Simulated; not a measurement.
# Work function of two layers of 1T-MnSeTe

Two layers of 1T-MnSeTe between vacuum on both sides (LDA, 18 × 18 k-points in the plane). The curve is the electrostatic potential energy of an electron, averaged over planes parallel to the surface; zero is the Fermi level.

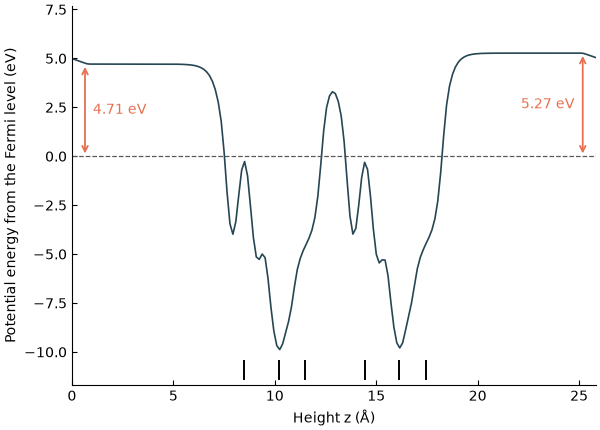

Away from the layers the potential is flat, and its height above the Fermi level is the work function: 5.27 eV on the upper face and 4.71 eV on the lower one. The difference of 0.56 eV is the step that the slab's dipole makes between its two sides. The kink at the cell's edge is the counter-step of the dipole correction. The ticks at the foot mark the six atomic layers, 9.0 Å from the first to the last. Near the atoms the curve depends on how their cores are smoothed; only its flat parts count here. Whether such a sheet can be made isn't tested here.

Values given without a source come from calculations.

Measured cost: 4.1 min on 4 threads of Arm Neoverse N1, shared host (SCF and DOS, LDA, spin-polarised, MnTeSe, 6 atoms, k-mesh 18×18×1, cutoff 420 eV).
